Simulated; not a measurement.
**Geometry relaxation of CHGeN**

CHGeN, computed with wB97X-V/def2-SVP, RKS.

Figures and captions count atoms from 1; the log counts them from 0 in places.

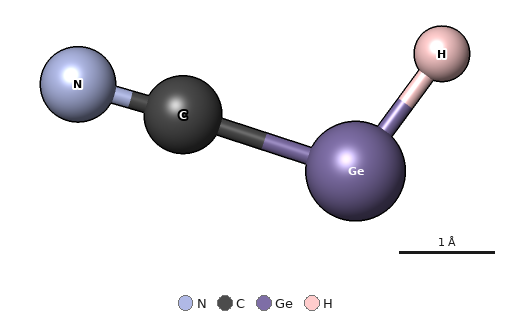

Fig. 1: The structure as given in the input (ball-and-stick view, seen on its broad side). Sticks mark near contacts. Bond lengths as drawn: C–Ge 1.91 Å, C–N 1.15 Å and Ge–H 1.53 Å.

Input:
```yaml
crystal:
  periodic: [false, false, false]
  atoms:
    - symbol: "N"
      position_ang: [1.590700, -1.029300, 1.293200]
    - symbol: C
      position_ang: [0.838400, -0.535900, 0.570400]
    - symbol: Ge
      position_ang: [-0.315900, 0.241400, -0.740100]
    - symbol: H
      position_ang: [-0.404300, 1.748400, -0.468900]
basis:
  gaussian: {orbitals: def2-SVP}
magnetization: {spin_polarized: false}
relax: {}
hamiltonian: {xc: {name: wB97X-V}}
```

Launched with:
```bash
dft run in.yaml --threads 1 --pin off --max-ram 3480MiB --events-out events.jsonl --progress --plain --runs-dir runs
```

What the program printed:
```
The last accepted step is kept in runs//last_step.txt (removed where the run ends without a failure and the disk answers)
Functional definition: wB97X-V
  name "wB97X-V"
  parameter omega = 0.3/bohr
  parameter cx = 0.167
  parameter cx1 = 0.603
  parameter cx2 = 1.194
  parameter css0 = 0.556
  parameter css1 = -0.257
  parameter cos0 = 1.219
  parameter cos1 = -1.850
  parameter b = 6.0
  parameter c = 0.01
  exchange = spin_sum(e_x_unif_sr(omega)*poly(b97_u_x, 1 - cx, cx1, cx2)) + cx*exact_x_sr(omega) + exact_x_lr(omega)
  correlation = spin_sum(e_c_pw_same_spin*poly(b97_u_same, css0, css1))
      + integral(e_c_pw_opposite_spin*poly(b97_u_opposite, cos0, cos1)) + vv10(b, c)
719 factors; integrals over basis functions are off by at most 1.9e-4 eV
179 factors; integrals over basis functions are off by at most 1.0e-6 eV
mean field evaluation 1: about -59040.9837 eV, gradient 3.6e1 eV
mean field evaluation 2: about -59039.6500 eV, gradient 4.7e1 eV
mean field evaluation 4: about -59044.2360 eV, gradient 2.1e0 eV
mean field evaluation 8: about -59044.2687 eV, gradient 4.2e-2 eV
mean field evaluation 16: about -59044.2687 eV, gradient 5.3e-5 eV
mean field -59044.26871912 eV, -2169.8368537850 hartree, gradient 1.6e-5 eV, S^2 0.000000; 0 other end points of the search recorded, 0 dependent functions left out
the calculation of the forces begins
reference -59044.26871790 eV, -2169.8368537401 hartree; 23, 23 occupied and 42, 42 virtual orbitals, 719 factors
relax step   1: F+E_penalty+E_count = -59044.26871912 eV  Δ(F+E_penalty+E_count) = +0.000e0 eV  max|allowed force component| = 1.795e0 eV/Å  Δτ_max = 0.0000 Å  (30 SCF iters, accepted)
these checks for a lower state are left out or cut short: starts, cluster_reference, orbital_swaps, neighbouring_geometries, increment
719 factors; integrals over basis functions are off by at most 2.1e-4 eV
179 factors; integrals over basis functions are off by at most 9.9e-7 eV
mean field -59044.52546739 eV, -2169.8462891096 hartree, gradient 2.5e-5 eV, S^2 0.000000; 0 other end points of the search recorded, 0 dependent functions left out
the calculation of the forces begins
reference -59044.52546615 eV, -2169.8462890642 hartree; 23, 23 occupied and 42, 42 virtual orbitals, 719 factors
relax step   2: F+E_penalty+E_count = -59044.52546739 eV  Δ(F+E_penalty+E_count) = -2.567e-1 eV  max|allowed force component| = 4.213e-1 eV/Å  Δτ_max = 0.1948 Å  (35 SCF iters, accepted)
these checks for a lower state are left out or cut short: starts, cluster_reference, orbital_swaps, neighbouring_geometries, increment
719 factors; integrals over basis functions are off by at most 2.0e-4 eV
179 factors; integrals over basis functions are off by at most 9.9e-7 eV
mean field evaluation 32: about -59044.5330 eV, gradient 6.9e-6 eV
mean field -59044.53298509 eV, -2169.8465653800 hartree, gradient 6.9e-6 eV, S^2 0.000000; 0 other end points of the search recorded, 0 dependent functions left out
the calculation of the forces begins
reference -59044.53298385 eV, -2169.8465653347 hartree; 23, 23 occupied and 42, 42 virtual orbitals, 719 factors
relax step   3: F+E_penalty+E_count = -59044.53298509 eV  Δ(F+E_penalty+E_count) = -7.518e-3 eV  max|allowed force component| = 7.999e-2 eV/Å  Δτ_max = 0.0139 Å  (37 SCF iters, accepted)
these checks for a lower state are left out or cut short: starts, cluster_reference, orbital_swaps, neighbouring_geometries, increment
719 factors; integrals over basis functions are off by at most 2.0e-4 eV
179 factors; integrals over basis functions are off by at most 9.9e-7 eV
mean field -59044.53362336 eV, -2169.8465888362 hartree, gradient 6.8e-6 eV, S^2 0.000000; 0 other end points of the search recorded, 0 dependent functions left out
the calculation of the forces begins
reference -59044.53362213 eV, -2169.8465887910 hartree; 23, 23 occupied and 42, 42 virtual orbitals, 719 factors
relax step   4: F+E_penalty+E_count = -59044.53362336 eV  Δ(F+E_penalty+E_count) = -6.383e-4 eV  max|allowed force component| = 4.479e-2 eV/Å  Δτ_max = 0.0048 Å  (37 SCF iters, accepted)
these checks for a lower state are left out or cut short: starts, cluster_reference, orbital_swaps, neighbouring_geometries, increment
719 factors; integrals over basis functions are off by at most 2.0e-4 eV
179 factors; integrals over basis functions are off by at most 1.0e-6 eV
mean field -59044.53411465 eV, -2169.8466068908 hartree, gradient 7.5e-6 eV, S^2 0.000000; 0 other end points of the search recorded, 0 dependent functions left out
the calculation of the forces begins
reference -59044.53411342 eV, -2169.8466068455 hartree; 23, 23 occupied and 42, 42 virtual orbitals, 719 factors
relax step   5: F+E_penalty+E_count = -59044.53411465 eV  Δ(F+E_penalty+E_count) = -4.913e-4 eV  max|allowed force component| = 4.290e-2 eV/Å  Δτ_max = 0.0081 Å  (36 SCF iters, accepted)
these checks for a lower state are left out or cut short: starts, cluster_reference, orbital_swaps, neighbouring_geometries, increment
719 factors; integrals over basis functions are off by at most 1.9e-4 eV
179 factors; integrals over basis functions are off by at most 1.0e-6 eV
mean field -59044.53445311 eV, -2169.8466193290 hartree, gradient 1.1e-5 eV, S^2 0.000000; 0 other end points of the search recorded, 0 dependent functions left out
the calculation of the forces begins
reference -59044.53445188 eV, -2169.8466192837 hartree; 23, 23 occupied and 42, 42 virtual orbitals, 719 factors
relax step   6: F+E_penalty+E_count = -59044.53445311 eV  Δ(F+E_penalty+E_count) = -3.385e-4 eV  max|allowed force component| = 4.336e-2 eV/Å  Δτ_max = 0.0157 Å  (36 SCF iters, accepted)
these checks for a lower state are left out or cut short: starts, cluster_reference, orbital_swaps, neighbouring_geometries, increment
719 factors; integrals over basis functions are off by at most 2.0e-4 eV
179 factors; integrals over basis functions are off by at most 1.0e-6 eV
mean field -59044.53453422 eV, -2169.8466223097 hartree, gradient 6.5e-6 eV, S^2 0.000000; 0 other end points of the search recorded, 0 dependent functions left out
the calculation of the forces begins
reference -59044.53453299 eV, -2169.8466222644 hartree; 23, 23 occupied and 42, 42 virtual orbitals, 719 factors
relax step   7: F+E_penalty+E_count = -59044.53453422 eV  Δ(F+E_penalty+E_count) = -8.111e-5 eV  max|allowed force component| = 9.785e-4 eV/Å  Δτ_max = 0.0042 Å  (35 SCF iters, accepted)
719 factors; integrals over basis functions are off by at most 2.0e-4 eV
179 factors; integrals over basis functions are off by at most 1.0e-6 eV
mean field evaluation 64: about -59039.6842 eV, gradient 4.8e1 eV
```

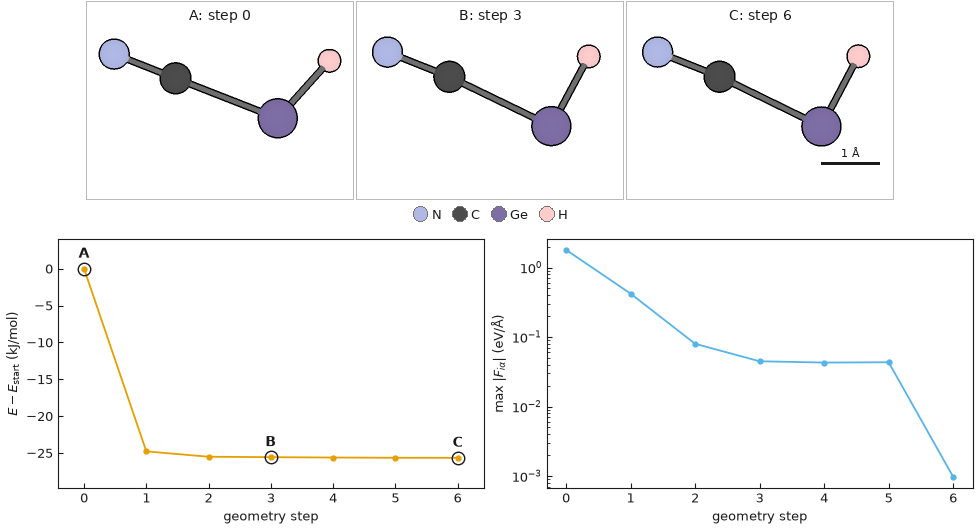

Fig. 2: Frames of the relaxation (ball-and-stick view, seen at a tilt) above the curves, on which the letters mark them (the first geometry is step 0 here and step 1 in the log).

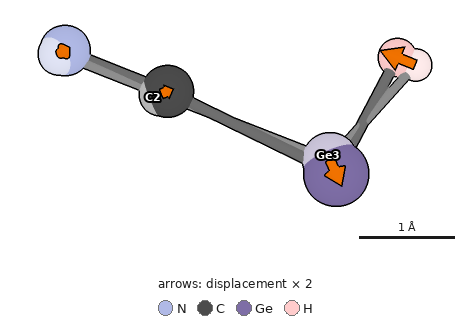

Fig. 3: Start (faint) and end (solid) with the displacements as orange arrows, magnified 2 times (ball-and-stick view, seen at a tilt). The two geometries are laid on each other by the best rigid fit. The energy falls by 25.6 kJ/mol in 6 geometry steps. Largest force component: 1.8 eV/Å at the start, 0.00098 eV/Å at the end. The largest move after the best rigid fit is that of H4, 0.21 Å. By element the largest moves are H 0.21 Å, Ge 0.16 Å, N 0.09 Å, C 0.08 Å. Distances before and after: C2–Ge3 1.912 → 1.975 Å, Ge3–H4 1.534 → 1.584 Å, N1–C2 1.154 → 1.162 Å. Among the angles that change: C2–Ge3–H4 108.2° → 91.2°. (Atoms are counted from 1 in the order of the input.)

```
mean field -59044.53453422 eV, -2169.8466223097 hartree, gradient 6.5e-6 eV, S^2 0.000000; 1 other end points of the search recorded, 0 dependent functions left out
the calculation of the forces begins
reference -59044.53453299 eV, -2169.8466222644 hartree; 23, 23 occupied and 42, 42 virtual orbitals, 719 factors
Total energy: -59044.53453299 eV, -2169.8466222644 hartree
Atom 0 at     1.558496    -0.945977     1.308774 Å, force     0.000317    -0.000586     0.000371 eV/Å
Atom 1 at     0.837206    -0.471270     0.530483 Å, force    -0.000719     0.000978    -0.000844 eV/Å
Atom 2 at    -0.409379     0.177577    -0.857198 Å, force     0.000479     0.000151     0.000695 eV/Å
Atom 3 at    -0.277423     1.664270    -0.327459 Å, force    -0.000078    -0.000543    -0.000222 eV/Å
Dipole moment:    -0.453662     0.300146    -0.489195 e Å
```

Trajectory as extended XYZ (Å, eV, eV/Å), 7 frames, from step=1 to step=7:
```
4
Properties=species:S:1:pos:R:3:forces:R:3 step=1 energy=-59044.26872
N     1.5907   -1.0293    1.2932    0.6298  -0.6743   0.6011
C     0.8384   -0.5359    0.5704    0.0574   1.0721   0.3607
Ge   -0.3159    0.2414   -0.7401   -1.1777  -1.0505  -1.7947
H    -0.4043    1.7484   -0.4689    0.4905   0.6526   0.8329
4
Properties=species:S:1:pos:R:3:forces:R:3 step=2 energy=-59044.52547
N     1.5704   -0.9511    1.2919   -0.1577   0.0871  -0.0950
C     0.8139   -0.4707    0.5488    0.3481  -0.1649   0.2818
Ge   -0.3929    0.1642   -0.8542   -0.1766   0.4213  -0.0875
H    -0.2825    1.6822   -0.3320   -0.0137  -0.3435  -0.0993
4
Properties=species:S:1:pos:R:3:forces:R:3 step=3 energy=-59044.53298
N     1.5700   -0.9528    1.2953   -0.0342   0.0204   0.0209
C     0.8202   -0.4679    0.5506    0.0785  -0.0420  -0.0036
Ge   -0.3997    0.1756   -0.8580   -0.0403   0.0800  -0.0009
H    -0.2815    1.6696   -0.3333   -0.0040  -0.0584  -0.0164
4
Properties=species:S:1:pos:R:3:forces:R:3 step=4 energy=-59044.53362
N     1.5684   -0.9527    1.2983   -0.0181   0.0118   0.0270
C     0.8243   -0.4681    0.5480    0.0267  -0.0155  -0.0448
Ge   -0.4024    0.1784   -0.8584   -0.0098  -0.0041   0.0115
H    -0.2814    1.6670   -0.3333    0.0013   0.0078   0.0063
4
Properties=species:S:1:pos:R:3:forces:R:3 step=5 energy=-59044.53412
N     1.5649   -0.9507    1.3025   -0.0125   0.0092   0.0159
C     0.8295   -0.4690    0.5419    0.0041  -0.0060  -0.0429
Ge   -0.4055    0.1792   -0.8584    0.0062  -0.0352   0.0145
H    -0.2801    1.6650   -0.3315    0.0023   0.0319   0.0125
4
Properties=species:S:1:pos:R:3:forces:R:3 step=6 energy=-59044.53445
N     1.5587   -0.9423    1.3093    0.0373  -0.0357   0.0389
C     0.8358   -0.4748    0.5288   -0.0306   0.0434  -0.0296
Ge   -0.4094    0.1781   -0.8575   -0.0105  -0.0088  -0.0144
H    -0.2762    1.6637   -0.3261    0.0038   0.0012   0.0051
4
Properties=species:S:1:pos:R:3:forces:R:3 step=7 energy=-59044.53453
N     1.5585   -0.9460    1.3088    0.0003  -0.0006   0.0004
C     0.8372   -0.4713    0.5305   -0.0007   0.0010  -0.0008
Ge   -0.4094    0.1776   -0.8572    0.0005   0.0002   0.0007
H    -0.2774    1.6643   -0.3275   -0.0001  -0.0005  -0.0002
```

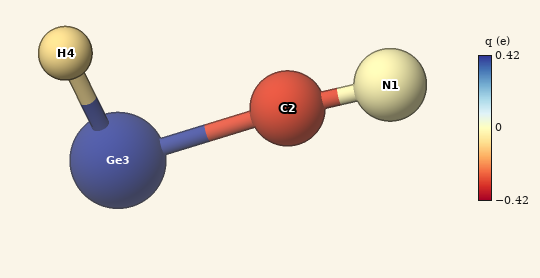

Fig. 4: Mulliken charges, as the colour of each atom (ball-and-stick view, seen at an oblique angle; atoms are numbered from 1 in the order of the input). By element: N −0.02, C −0.30, Ge +0.40 and H −0.08 e.

Results in brief:

| quantity | value |
| --- | --- |
| outcome | converged |
| total energy | −2169.846622 hartree |
| basis functions | 65 |
| largest force | 0.001 eV/Å |
| SCF solution under orbital rotations | stable |
| dipole moment | 3.51 D |
| hardware | 1 thread of Arm Neoverse N1, 60 GiB of memory available, shared host |
| wall time | 73 s |
| peak memory | 0.17 GiB |
